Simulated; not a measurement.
# Ge: a trial structure relaxed, part 4 of 4

Where does Ge go from the start given, iodine type (Cmce, No. 64)?

DFT r2SCAN, scalar-relativistic, plane waves, PAW.

### 5 Relaxing cell and atoms

The input, input.yaml:

```yaml
crystal:
  lattice:
    - [0.0, 1.9191402235, 2.7138583525]
    - [1.8669883862, 0.0, 2.7138583525]
    - [1.8669883862, 1.9191402235, 0.0]
  atoms:
    - { symbol: Ge, position: [0.5, 0.5, 0.5] }
basis:
  ecutwfc: 500
kpoints:
  mp_grid: { grid: [22, 22, 22] }
hamiltonian:
  xc: r2scan
scf:
  occupations: { method: gaussian, width: 0.1 }
output:
  forces: true
  stress: true
  eigenvalues: true
relax:
  adjacent_minimum: "off"
  f_tol: 0.01
  max_steps: 80
  cell: { stress_tol: 0.05 }
```

The program printed:

```text
Warning: RAYON_NUM_THREADS=1 ignored (pool sized by the plan → 1); use --threads N
[... 9 set-up lines as earlier in the session ...]
Crystal: 1 atoms, lattice volume = 19.448 Å³
Basis set: ecut = 500 eV, 477 PW (Γ), exchange–correlation on 100×100×80 points (64 copies of the dense FFT grid, shifted against one another)
Bands: 11, of which v1, the nominal top of the filled ones, is band 7 counted from 1 (6 counted from 0)
[... 2 set-up lines as earlier in the session ...]
k-points: 1530 of 10648
[... 7 set-up lines as earlier in the session ...]
SCF iter   1: F=—  HF=-4302.321330 eV  |F-HF|=—  |Δ(HF+E_count)|=         —  Δρ=6.64e-3  dr2=2.83e-3  dr2_τ=4.82e-4  ethr=1.77e-3  ⟨swp⟩=5.1  Hψ=97995  notcnv=0
preconditioner: auto → none  [metal: Δε(μ)=0.012 eV  Ē_g=28.302 eV  σ=0.100 eV  W_gap=0.07  n_scr=2 (ndim 8)  ℏωp=31.5 eV  f_vac=0.000  D(μ)=0.42/eV (n_scr^D=0)  sad-step TF]
SCF iter   2: F=—  HF=-4302.329131 eV  |F-HF|=—  |Δ(HF+E_count)|=   7.80e-3  Δρ=2.51e-3  dr2=5.63e-4  dr2_τ=9.80e-6  ethr=2.02e-5  ⟨swp⟩=2.0  Hψ=45610  notcnv=0  defer=290
SCF iter   3: F=—  HF=-4302.329562 eV  |F-HF|=—  |Δ(HF+E_count)|=   4.31e-4  Δρ=1.26e-3  dr2=1.33e-4  dr2_τ=2.41e-6  ethr=4.02e-6  ⟨swp⟩=2.0  Hψ=19602  notcnv=0  defer=290
SCF iter   4: F=—  HF=-4302.329724 eV  |F-HF|=—  |Δ(HF+E_count)|=   1.62e-4  Δρ=7.14e-5  dr2=6.13e-7  dr2_τ=1.37e-8  ethr=9.50e-7  ⟨swp⟩=2.0  Hψ=19631  notcnv=0  defer=290
SCF iter   5: F=—  HF=-4302.329726 eV  |F-HF|=—  |Δ(HF+E_count)|=   2.10e-6  Δρ=1.17e-5  dr2=1.19e-8  dr2_τ=1.77e-10  ethr=4.38e-9  ⟨swp⟩=2.4  Hψ=26046  notcnv=0  defer=290
SCF iter   6: F=-4302.329726 eV  HF=-4302.329726 eV  |F-HF|=4.77e-10  |Δ(HF+E_count)|=   4.73e-8  Δρ=1.25e-6  dr2=3.87e-10  dr2_τ=2.31e-12  ethr=8.50e-11  ⟨swp⟩=2.7  Hψ=59065  notcnv=0
the search or the solves at the SCF's close seem to have found levels that the self-consistency loop had missed (the run counts 1). By its estimate they hold under 1e-12 electrons; where the run keeps them, the occupations were computed again with them
SCF 1 converged in 6 iterations: F = -4302.329726 eV  dr2 = 3.87e-10
relax step   1: F+E_penalty+E_count = -4302.32972605 eV  Δ(F+E_penalty+E_count) = +0.000e0 eV  max|allowed force component| = 0.000e0 eV/Å  Δτ_max = 0.0000 Å  P = -0.050 GPa  Ω = 19.448 Å³  (6 SCF iters, dr2 threshold 1.00e-7 eV, accepted)
Crystal: 1 atoms, lattice volume = 19.174 Å³
Basis set: ecut = 500 eV, 469 PW (Γ), exchange–correlation on 100×100×80 points (64 copies of the dense FFT grid, shifted against one another)
[... 2 set-up lines as earlier in the session ...]
iter 1 solved again at ethr=2.14e-6 eV; its pass at ethr=3.10e-3 eV (dr2=3.00e-4 eV) is discarded
SCF iter   1: F=—  HF=-4302.330910 eV  |F-HF|=—  |Δ(HF+E_count)|=         —  Δρ=1.09e-3  dr2=2.83e-4  dr2_τ=5.22e-4  ethr=2.14e-6  ⟨swp⟩=1.6  Hψ=131496  notcnv=0
preconditioner: auto → none  [metal: Δε(μ)=0.001 eV  Ē_g=28.209 eV  σ=0.100 eV  W_gap=0.00  n_scr=2 (ndim 8)  ℏωp=31.7 eV  f_vac=0.000  D(μ)=0.38/eV (n_scr^D=0)]
SCF iter   2: F=—  HF=-4302.333398 eV  |F-HF|=—  |Δ(HF+E_count)|=   2.49e-3  Δρ=3.20e-4  dr2=9.69e-6  dr2_τ=2.74e-7  ethr=2.02e-6  ⟨swp⟩=2.8  Hψ=25932  notcnv=0
SCF iter   3: F=—  HF=-4302.333408 eV  |F-HF|=—  |Δ(HF+E_count)|=   9.94e-6  Δρ=1.61e-4  dr2=2.54e-6  dr2_τ=2.49e-8  ethr=6.92e-8  ⟨swp⟩=2.0  Hψ=19956  notcnv=0
SCF iter   4: F=—  HF=-4302.333411 eV  |F-HF|=—  |Δ(HF+E_count)|=   3.27e-6  Δρ=2.77e-5  dr2=8.49e-8  dr2_τ=1.87e-9  ethr=7.14e-10  ⟨swp⟩=3.9  Hψ=87008  notcnv=0
SCF iter   5: F=-4302.333411 eV  HF=-4302.333411 eV  |F-HF|=4.87e-9  |Δ(HF+E_count)|=   8.15e-8  Δρ=4.81e-6  dr2=3.06e-9  dr2_τ=3.07e-11  ethr=6.07e-10  ⟨swp⟩=5.0  Hψ=76898  notcnv=0
SCF 2 converged in 5 iterations: F = -4302.333411 eV  dr2 = 3.06e-9
relax step   2: F+E_penalty+E_count = -4302.33341076 eV  Δ(F+E_penalty+E_count) = -3.685e-3 eV  max|allowed force component| = 0.000e0 eV/Å  Δτ_max = 0.0000 Å  P = +0.549 GPa  Ω = 19.174 Å³  energy of the carried Pulay correction = +9.289e-5 eV  (5 SCF iters, dr2 threshold 1.00e-7 eV, accepted)
Crystal: 1 atoms, lattice volume = 19.465 Å³
Basis set: ecut = 500 eV, 485 PW (Γ), exchange–correlation on 100×100×80 points (64 copies of the dense FFT grid, shifted against one another)
iter 1 solved again at ethr=1.45e-5 eV; its pass at ethr=3.10e-3 eV (dr2=2.03e-3 eV) is discarded
SCF iter   1: F=—  HF=-4302.328668 eV  |F-HF|=—  |Δ(HF+E_count)|=         —  Δρ=3.10e-3  dr2=2.07e-3  dr2_τ=2.06e-3  ethr=1.45e-5  ⟨swp⟩=1.0  Hψ=132652  notcnv=0
preconditioner: auto → none  [metal: Δε(μ)=0.004 eV  Ē_g=28.034 eV  σ=0.100 eV  W_gap=0.02  n_scr=2 (ndim 8)  ℏωp=31.5 eV  f_vac=0.000  D(μ)=0.47/eV (n_scr^D=0)]
SCF iter   2: F=—  HF=-4302.335208 eV  |F-HF|=—  |Δ(HF+E_count)|=   6.54e-3  Δρ=1.18e-3  dr2=1.77e-4  dr2_τ=1.80e-6  ethr=1.45e-5  ⟨swp⟩=2.0  Hψ=20817  notcnv=0
SCF iter   3: F=—  HF=-4302.335304 eV  |F-HF|=—  |Δ(HF+E_count)|=   9.62e-5  Δρ=3.69e-4  dr2=1.59e-5  dr2_τ=2.08e-7  ethr=1.27e-6  ⟨swp⟩=2.0  Hψ=19749  notcnv=0
SCF iter   4: F=—  HF=-4302.335318 eV  |F-HF|=—  |Δ(HF+E_count)|=   1.41e-5  Δρ=3.18e-5  dr2=1.01e-7  dr2_τ=1.94e-9  ethr=1.13e-7  ⟨swp⟩=2.0  Hψ=19917  notcnv=0
SCF iter   5: F=-4302.335318 eV  HF=-4302.335318 eV  |F-HF|=1.62e-8  |Δ(HF+E_count)|=   4.89e-8  Δρ=1.26e-5  dr2=2.26e-8  dr2_τ=2.47e-10  ethr=7.14e-10  ⟨swp⟩=5.0  Hψ=81890  notcnv=0
SCF 3 converged in 5 iterations: F = -4302.335318 eV  dr2 = 2.26e-8
relax step   3: F+E_penalty+E_count = -4302.33531826 eV  Δ(F+E_penalty+E_count) = -1.907e-3 eV  max|allowed force component| = 0.000e0 eV/Å  Δτ_max = 0.0000 Å  P = -1.126 GPa  Ω = 19.465 Å³  energy of the carried Pulay correction = -1.378e-5 eV  (5 SCF iters, dr2 threshold 1.00e-7 eV, accepted)
Crystal: 1 atoms, lattice volume = 18.983 Å³
iter 1 solved again at ethr=1.14e-5 eV; its pass at ethr=3.10e-3 eV (dr2=1.59e-3 eV) is discarded
SCF iter   1: F=—  HF=-4302.330250 eV  |F-HF|=—  |Δ(HF+E_count)|=         —  Δρ=2.74e-3  dr2=1.63e-3  dr2_τ=2.34e-3  ethr=1.14e-5  ⟨swp⟩=1.0  Hψ=133778  notcnv=0
preconditioner: auto → none  [metal: Δε(μ)=0.011 eV  Ē_g=28.144 eV  σ=0.100 eV  W_gap=0.06  n_scr=2 (ndim 8)  ℏωp=31.9 eV  f_vac=0.000  D(μ)=0.44/eV (n_scr^D=0)]
SCF iter   2: F=—  HF=-4302.337585 eV  |F-HF|=—  |Δ(HF+E_count)|=   7.34e-3  Δρ=7.75e-4  dr2=9.17e-5  dr2_τ=9.39e-7  ethr=1.14e-5  ⟨swp⟩=2.0  Hψ=24921  notcnv=0
SCF iter   3: F=—  HF=-4302.337630 eV  |F-HF|=—  |Δ(HF+E_count)|=   4.42e-5  Δρ=2.73e-4  dr2=1.02e-5  dr2_τ=9.43e-8  ethr=6.55e-7  ⟨swp⟩=2.1  Hψ=20618  notcnv=0
SCF iter   4: F=—  HF=-4302.337639 eV  |F-HF|=—  |Δ(HF+E_count)|=   9.20e-6  Δρ=8.08e-5  dr2=8.71e-7  dr2_τ=1.08e-8  ethr=7.31e-8  ⟨swp⟩=2.5  Hψ=26538  notcnv=0
SCF iter   5: F=-4302.337640 eV  HF=-4302.337640 eV  |F-HF|=1.09e-8  |Δ(HF+E_count)|=   1.22e-6  Δρ=1.51e-5  dr2=3.29e-8  dr2_τ=2.33e-10  ethr=7.14e-10  ⟨swp⟩=6.0  Hψ=86201  notcnv=0
SCF 4 converged in 5 iterations: F = -4302.337640 eV  dr2 = 3.29e-8
relax step   4: F+E_penalty+E_count = -4302.33763995 eV  Δ(F+E_penalty+E_count) = -2.322e-3 eV  max|allowed force component| = 0.000e0 eV/Å  Δτ_max = 0.0000 Å  P = +0.020 GPa  Ω = 18.983 Å³  energy of the carried Pulay correction = +1.495e-4 eV  (5 SCF iters, dr2 threshold 1.00e-7 eV, accepted)
Crystal: 1 atoms, lattice volume = 18.895 Å³
Basis set: ecut = 500 eV, 489 PW (Γ), exchange–correlation on 100×100×80 points (64 copies of the dense FFT grid, shifted against one another)
iter 1 solved again at ethr=1.19e-6 eV; its pass at ethr=3.10e-3 eV (dr2=1.66e-4 eV) is discarded
SCF iter   1: F=—  HF=-4302.337237 eV  |F-HF|=—  |Δ(HF+E_count)|=         —  Δρ=8.39e-4  dr2=1.54e-4  dr2_τ=1.54e-4  ethr=1.19e-6  ⟨swp⟩=2.0  Hψ=131297  notcnv=0
preconditioner: auto → none  [metal: Δε(μ)=0.011 eV  Ē_g=28.141 eV  σ=0.100 eV  W_gap=0.06  n_scr=2 (ndim 8)  ℏωp=32.0 eV  f_vac=0.000  D(μ)=0.40/eV (n_scr^D=0)]
SCF iter   2: F=—  HF=-4302.337755 eV  |F-HF|=—  |Δ(HF+E_count)|=   5.18e-4  Δρ=2.43e-4  dr2=9.07e-6  dr2_τ=7.92e-8  ethr=1.10e-6  ⟨swp⟩=2.0  Hψ=19900  notcnv=0
SCF iter   3: F=—  HF=-4302.337758 eV  |F-HF|=—  |Δ(HF+E_count)|=   3.65e-6  Δρ=8.21e-5  dr2=9.95e-7  dr2_τ=7.11e-9  ethr=6.48e-8  ⟨swp⟩=2.0  Hψ=20034  notcnv=0
SCF iter   4: F=-4302.337759 eV  HF=-4302.337759 eV  |F-HF|=1.96e-8  |Δ(HF+E_count)|=   7.89e-7  Δρ=2.04e-5  dr2=5.29e-8  dr2_τ=1.07e-9  ethr=7.14e-10  ⟨swp⟩=3.2  Hψ=69574  notcnv=0
SCF 5 converged in 4 iterations: F = -4302.337759 eV  dr2 = 5.29e-8
relax step   5: F+E_penalty+E_count = -4302.33775924 eV  Δ(F+E_penalty+E_count) = -1.193e-4 eV  max|allowed force component| = 0.000e0 eV/Å  Δτ_max = 0.0000 Å  P = +0.290 GPa  Ω = 18.895 Å³  energy of the carried Pulay correction = +1.796e-4 eV  (4 SCF iters, dr2 threshold 1.00e-7 eV, accepted)
Crystal: 1 atoms, lattice volume = 18.947 Å³
Basis set: ecut = 500 eV, 493 PW (Γ), exchange–correlation on 100×100×80 points (64 copies of the dense FFT grid, shifted against one another)
iter 1 solved again at ethr=4.64e-7 eV; its pass at ethr=3.10e-3 eV (dr2=6.50e-5 eV) is discarded
SCF iter   1: F=—  HF=-4302.337971 eV  |F-HF|=—  |Δ(HF+E_count)|=         —  Δρ=5.19e-4  dr2=5.40e-5  dr2_τ=1.14e-4  ethr=4.64e-7  ⟨swp⟩=2.0  Hψ=131268  notcnv=0
preconditioner: auto → none  [metal: Δε(μ)=0.011 eV  Ē_g=28.123 eV  σ=0.100 eV  W_gap=0.06  n_scr=2 (ndim 8)  ℏωp=31.9 eV  f_vac=0.000  D(μ)=0.40/eV (n_scr^D=0)]
SCF iter   2: F=—  HF=-4302.338339 eV  |F-HF|=—  |Δ(HF+E_count)|=   3.68e-4  Δρ=1.66e-4  dr2=2.87e-6  dr2_τ=4.14e-8  ethr=3.86e-7  ⟨swp⟩=2.8  Hψ=26365  notcnv=0
SCF iter   3: F=—  HF=-4302.338342 eV  |F-HF|=—  |Δ(HF+E_count)|=   2.85e-6  Δρ=6.98e-5  dr2=4.93e-7  dr2_τ=5.44e-9  ethr=2.05e-8  ⟨swp⟩=2.0  Hψ=19899  notcnv=0
SCF iter   4: F=-4302.338343 eV  HF=-4302.338343 eV  |F-HF|=2.30e-8  |Δ(HF+E_count)|=   7.24e-7  Δρ=1.08e-5  dr2=1.30e-8  dr2_τ=3.12e-10  ethr=7.14e-10  ⟨swp⟩=5.3  Hψ=83629  notcnv=0
SCF 6 converged in 4 iterations: F = -4302.338343 eV  dr2 = 1.30e-8
relax step   6: F+E_penalty+E_count = -4302.33834270 eV  Δ(F+E_penalty+E_count) = -5.835e-4 eV  max|allowed force component| = 0.000e0 eV/Å  Δτ_max = 0.0000 Å  P = +0.124 GPa  Ω = 18.947 Å³  energy of the carried Pulay correction = +1.618e-4 eV  (4 SCF iters, dr2 threshold 1.00e-7 eV, accepted)
Crystal: 1 atoms, lattice volume = 18.986 Å³
iter 1 solved again at ethr=8.60e-8 eV; its pass at ethr=3.10e-3 eV (dr2=1.20e-5 eV) is discarded
SCF iter   1: F=—  HF=-4302.338338 eV  |F-HF|=—  |Δ(HF+E_count)|=         —  Δρ=2.68e-4  dr2=1.34e-5  dr2_τ=4.10e-5  ethr=8.60e-8  ⟨swp⟩=2.0  Hψ=128440  notcnv=0
preconditioner: auto → none  [metal: Δε(μ)=0.004 eV  Ē_g=28.116 eV  σ=0.100 eV  W_gap=0.02  n_scr=2 (ndim 8)  ℏωp=31.9 eV  f_vac=0.000  D(μ)=0.39/eV (n_scr^D=0)]
SCF iter   2: F=—  HF=-4302.338470 eV  |F-HF|=—  |Δ(HF+E_count)|=   1.32e-4  Δρ=9.83e-5  dr2=9.73e-7  dr2_τ=1.24e-8  ethr=8.60e-8  ⟨swp⟩=3.0  Hψ=27762  notcnv=0
SCF iter   3: F=—  HF=-4302.338471 eV  |F-HF|=—  |Δ(HF+E_count)|=   1.26e-6  Δρ=4.38e-5  dr2=1.88e-7  dr2_τ=2.12e-9  ethr=7.14e-10  ⟨swp⟩=5.1  Hψ=81186  notcnv=0
SCF iter   4: F=-4302.338472 eV  HF=-4302.338472 eV  |F-HF|=2.71e-9  |Δ(HF+E_count)|=   3.31e-7  Δρ=4.19e-6  dr2=2.25e-9  dr2_τ=3.79e-11  ethr=7.14e-10  ⟨swp⟩=5.0  Hψ=75137  notcnv=0
SCF 7 converged in 4 iterations: F = -4302.338472 eV  dr2 = 2.25e-9
relax step   7: F+E_penalty+E_count = -4302.33847158 eV  Δ(F+E_penalty+E_count) = -1.289e-4 eV  max|allowed force component| = 0.000e0 eV/Å  Δτ_max = 0.0000 Å  P = +0.001 GPa  Ω = 18.986 Å³  energy of the carried Pulay correction = +1.486e-4 eV  (4 SCF iters, dr2 threshold 1.00e-7 eV, accepted)
Crystal: 1 atoms, lattice volume = 18.985 Å³
iter 1 solved again at ethr=4.14e-9 eV; its pass at ethr=3.10e-3 eV (dr2=5.80e-7 eV) is discarded
SCF iter   1: F=—  HF=-4302.338466 eV  |F-HF|=—  |Δ(HF+E_count)|=         —  Δρ=6.67e-5  dr2=6.55e-7  dr2_τ=3.75e-6  ethr=4.14e-9  ⟨swp⟩=3.1  Hψ=136368  notcnv=0
preconditioner: auto → none  [metal: Δε(μ)=0.003 eV  Ē_g=28.118 eV  σ=0.100 eV  W_gap=0.02  n_scr=2 (ndim 8)  ℏωp=31.9 eV  f_vac=0.000  D(μ)=0.39/eV (n_scr^D=0)]
SCF iter   2: F=—  HF=-4302.338477 eV  |F-HF|=—  |Δ(HF+E_count)|=   1.04e-5  Δρ=3.18e-5  dr2=9.34e-8  dr2_τ=1.15e-9  ethr=4.14e-9  ⟨swp⟩=2.4  Hψ=26334  notcnv=0
SCF iter   3: F=—  HF=-4302.338477 eV  |F-HF|=—  |Δ(HF+E_count)|=   1.34e-7  Δρ=1.50e-5  dr2=2.07e-8  dr2_τ=2.33e-10  ethr=6.67e-10  ⟨swp⟩=2.0  Hψ=19905  notcnv=0
SCF iter   4: F=—  HF=-4302.338477 eV  |F-HF|=—  |Δ(HF+E_count)|=   3.88e-8  Δρ=9.15e-7  dr2=1.12e-10  dr2_τ=1.04e-12  ethr=1.48e-10  ⟨swp⟩=2.0  Hψ=19924  notcnv=0
SCF iter   5: F=—  HF=-4302.338477 eV  |F-HF|=—  |Δ(HF+E_count)|=  8.46e-11  Δρ=4.68e-7  dr2=3.13e-11  dr2_τ=3.28e-13  ethr=1.00e-12  ⟨swp⟩=5.1  Hψ=65846  notcnv=0
SCF iter   6: F=-4302.338477 eV  HF=-4302.338477 eV  |F-HF|=5.46e-12  |Δ(HF+E_count)|=  6.37e-12  Δρ=1.91e-7  dr2=5.76e-12  dr2_τ=4.83e-14  ethr=1.00e-12  ⟨swp⟩=5.0  Hψ=62699  notcnv=0
SCF 8 converged in 6 iterations: F = -4302.338477 eV  dr2 = 5.76e-12
relax step   8: F+E_penalty+E_count = -4302.33847709 eV  Δ(F+E_penalty+E_count) = -5.507e-6 eV  max|allowed force component| = 0.000e0 eV/Å  Δτ_max = 0.0000 Å  P = +0.005 GPa  Ω = 18.985 Å³  energy of the carried Pulay correction = +1.489e-4 eV  (6 SCF iters, accepted)
Basis set: ecut = 500 eV, 493 PW (Γ), exchange–correlation on 96×96×96 points (64 copies of the dense FFT grid, shifted against one another)
[... 1 set-up line as earlier in the session ...]
iter 1 solved again at ethr=1.23e-8 eV; its pass at ethr=3.10e-3 eV (dr2=1.72e-6 eV) is discarded
SCF iter   1: F=—  HF=-4302.338389 eV  |F-HF|=—  |Δ(HF+E_count)|=         —  Δρ=2.91e-4  dr2=5.31e-7  dr2_τ=1.40e-6  ethr=1.23e-8  ⟨swp⟩=3.0  Hψ=136174  notcnv=0
preconditioner: auto → none  [metal: Δε(μ)=0.004 eV  Ē_g=28.117 eV  σ=0.100 eV  W_gap=0.02  n_scr=2 (ndim 8)  ℏωp=31.9 eV  f_vac=0.000  D(μ)=0.39/eV (n_scr^D=0)]
SCF iter   2: F=—  HF=-4302.338484 eV  |F-HF|=—  |Δ(HF+E_count)|=   9.51e-5  Δρ=1.45e-4  dr2=1.25e-7  dr2_τ=5.95e-7  ethr=3.79e-9  ⟨swp⟩=3.0  Hψ=27397  notcnv=0
SCF iter   3: F=—  HF=-4302.338519 eV  |F-HF|=—  |Δ(HF+E_count)|=   3.50e-5  Δρ=9.27e-6  dr2=3.54e-9  dr2_τ=1.66e-9  ethr=8.92e-10  ⟨swp⟩=3.0  Hψ=26570  notcnv=0
SCF iter   4: F=—  HF=-4302.338519 eV  |F-HF|=—  |Δ(HF+E_count)|=   8.44e-8  Δρ=3.28e-6  dr2=7.40e-10  dr2_τ=1.68e-10  ethr=2.53e-11  ⟨swp⟩=2.0  Hψ=27556  notcnv=0
SCF iter   5: F=—  HF=-4302.338519 eV  |F-HF|=—  |Δ(HF+E_count)|=   1.02e-8  Δρ=4.21e-7  dr2=2.71e-11  dr2_τ=1.47e-12  ethr=5.29e-12  ⟨swp⟩=2.3  Hψ=21562  notcnv=0
SCF iter   6: F=-4302.338519 eV  HF=-4302.338519 eV  |F-HF|=7.28e-12  |Δ(HF+E_count)|=  2.18e-11  Δρ=1.44e-7  dr2=3.37e-12  dr2_τ=1.55e-13  ethr=1.00e-12  ⟨swp⟩=5.0  Hψ=58440  notcnv=0
SCF 9 converged in 6 iterations: F = -4302.338519 eV  dr2 = 3.37e-12
relax step   9: F+E_penalty+E_count = -4302.33851946 eV  Δ(F+E_penalty+E_count) = -4.238e-5 eV  max|allowed force component| = 0.000e0 eV/Å  Δτ_max = 0.0000 Å  P = +0.001 GPa  Ω = 18.985 Å³  stress off target by 2.88e-2 GPa  SCF on the basis re-selected at this cell (its energy is not comparable with the rows above)  (6 SCF iters)
basis re-selected at this cell: Δ(F+E_penalty+E_count) = -4.238e-5 eV, ΔP = -0.005 GPa vs the last step (what re-selecting the basis moved, of the pressure what is left beyond the Pulay correction that the steps carried, after the strain that the cell walked since its last selection, with what the two solves' SCF thresholds leave and, on support functions, any second-order correction that the steps lacked; it is no measure of the basis error at this ecutwfc). The dense FFT grid was sized anew with the basis: this SCF ran on 24×24×24 points, the steps before it on 25×25×20, so part of this shift can come from that change (see relax.cell in the input reference). This SCF's stress stands 2.88e-2 GPa from its target on what of the cell is left free (relax.cell.stress_tol is 5.00e-2 GPa) and its largest allowed force component is 0.00e0 eV/Å (relax.f_tol is 1.00e-2 eV/Å): within both
SCF converged after 6 iterations
Free energy (F): -4302.338519 eV
Harris-Foulkes:  -4302.338519 eV  (|F-HF|=7.28e-12)
Internal energy: -4302.336576 eV  (E = F + TS)
E sigma→0 (E₀):  -4302.337548 eV
Entropy (-TS):   -0.001944 eV (-1.944 meV/atom)
Fermi energy:    10.963709 eV
--- Per-component energies (eV) ---
  E_band       = -123.781631
  E_kinetic    = 109.796068
  E_local      = -2139.639449  (includes V_loc(G=0)·N_el)
  E_nonlocal   = 416.443039
  E_hartree    = 936.003485
  E_xc         = -68.909960
  E_vxc        = -67.966739  (∫ρ·V_xc dr)
  E_paw        = -2030.289900  (= ΣΔE_a)
  E_vpaw       = -318.448134  (= ΣTr[D̂ρ^β])
  E_aug_tail   = 0.000017  (compensation charges beyond the density's cutoff)
  E_vtau       = 4.026602  (kinetic-family band-sum trace: ∫τ·v_τ [+ j·A + Jᵃ·Aᵃ] dr)
  E_ewald      = -1524.654110
  E_core_change = -1.085766  (= ΣΔE_core)
  E_smearing   = -0.001944  (= −TS)
  E_closure    = 0.000000  (closes the sum)
  Σ components = -4302.338519   (vs F -4302.338519, Δ=0.00e0)
--- Forces (eV/Å), atoms counted from 1 ---
  atom   1  Ge    -0.00000000     0.00000000     0.00000000
  max |Σ_I F_I| component: 3.03e-28 eV/Å
--- Stress (GPa, compression-positive) ---
        0.028844      -0.000000       0.000000
       -0.000000      -0.000340       0.000000
        0.000000       0.000000      -0.026977
  P = ⅓ Tr σ = 0.0005 GPa (0.005 kbar)
--- Band table (eV; the first three rows and the last of 1530) ---
  k-point 0: bands = ["-14.5990", "-14.5498", "-14.4941", "-14.4939", "-14.4116", "-2.9175", "19.1769", "20.5873", "20.5924", "24.6919", "25.8906"]
  k-point 1: bands = ["-14.5968", "-14.5488", "-14.4947", "-14.4932", "-14.4125", "-2.8622", "18.9812", "20.0342", "20.5761", "24.9913", "25.6169"]
  k-point 2: bands = ["-14.5907", "-14.5455", "-14.4967", "-14.4910", "-14.4153", "-2.6963", "18.2316", "19.0036", "20.5411", "24.5076", "25.3763"]
  k-point 1529: bands = ["-14.6277", "-14.5732", "-14.4306", "-14.4304", "-14.3976", "2.3928", "5.1396", "16.3395", "16.3476", "19.9343", "21.2153"]
--- Relaxed structure (8 steps of the walk, 8 accepted, 1 SCFs on fresh bases) ---
  F+E_penalty+E_count = -4302.33851946 eV   max|allowed force component| = 0.000e0 eV/Å   (the final SCF, on the basis selected at the relaxed cell)
  cell:  # Å, volume = 18.9854 Å³
    - [0.0, 1.9666634210339882, 2.4566899341649147]
    - [1.9647549620170808, 0.0, 2.4566899341649147]
    - [1.9647549620170808, 1.9666634210339882, 0.0]
  atoms:
    - { symbol: Ge, position: [0.5000000000000001, 0.5000000000000001, 0.4999999999999999] }
```

Run time: 2.7 min. Hardware: 1 thread of an x86-64 CPU, shared host; peak memory 0.82 GiB.

Step by step:

```
step  E - E(step 1) (eV/cell)  largest force component (eV/Å)  pressure (GPa)  volume (Å³)
   1                   0.0000                          0.0000           -0.05        19.45
   2                  -0.0037                          0.0000            0.55        19.17
   3                  -0.0056                          0.0000           -1.13        19.47
   4                  -0.0079                          0.0000            0.02        18.98
   5                  -0.0080                          0.0000            0.29        18.89
   6                  -0.0086                          0.0000            0.12        18.95
   7                  -0.0087                          0.0000            0.00        18.99
   8                  -0.0088                          0.0000            0.01        18.99
   9                  -0.0088                          0.0000            0.00        18.99
```

Step 1 is the start. Step 9 repeats the geometry before it on a plane-wave basis chosen anew for that cell, so its energy need not be comparable with the rows above.

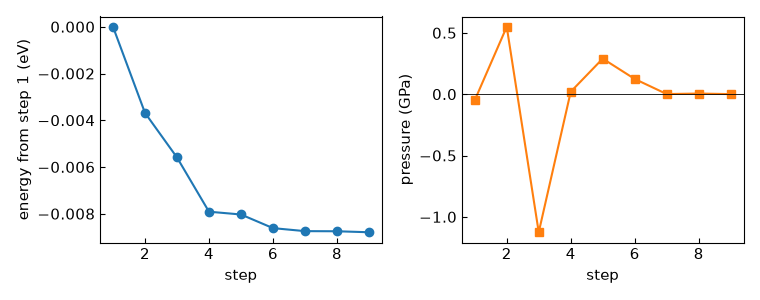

Energy and pressure along the relaxation.

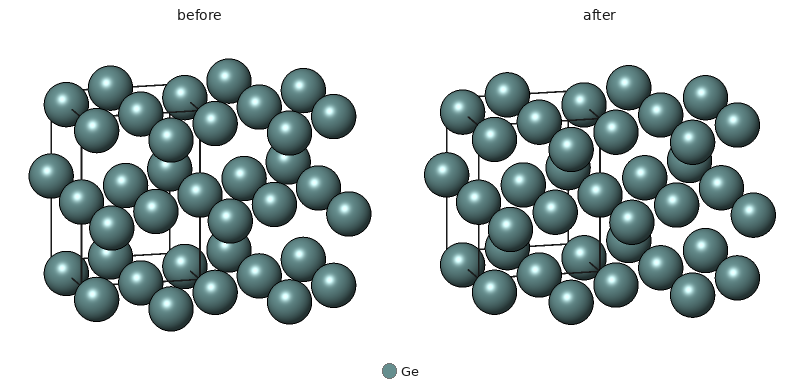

Before and after, at one scale.

Lengths and angles in the start's conventional setting:

|  | before | after | change |
| --- | --- | --- | --- |
| a (Å) | 3.734 | 3.930 | +5.2 % |
| b (Å) | 3.838 | 3.933 | +2.5 % |
| c (Å) | 5.428 | 4.913 | -9.5 % |
| volume (Å³/atom) | 19.45 | 18.99 | -2.4 % |
| shortest distance (Å) | 2.677 | 2.780 | +3.8 % |
| space group (0.01 Å) | Fmmm | I4/mmm | changed |

Forces and stress were held to the start's 8 operations: a distortion of lower symmetry was not tested.

### 6 Results

The summary covers parts 1 to 4. Changes of volume or cell count from the first structure of part 1.

```
           quantity                                                                      value
cell (conventional)  a = 2.780 Å, b = 2.780 Å, c = 4.913 Å, α = 90.00°, β = 90.00°, γ = 90.00°
        space group                                                           I4/mmm (No. 139)
             volume                                                              18.99 Å³/atom
    gap on the mesh                                                               none (metal)
```

**Reading.** The structure ended in another space group than at the start: Cmce to I4/mmm.
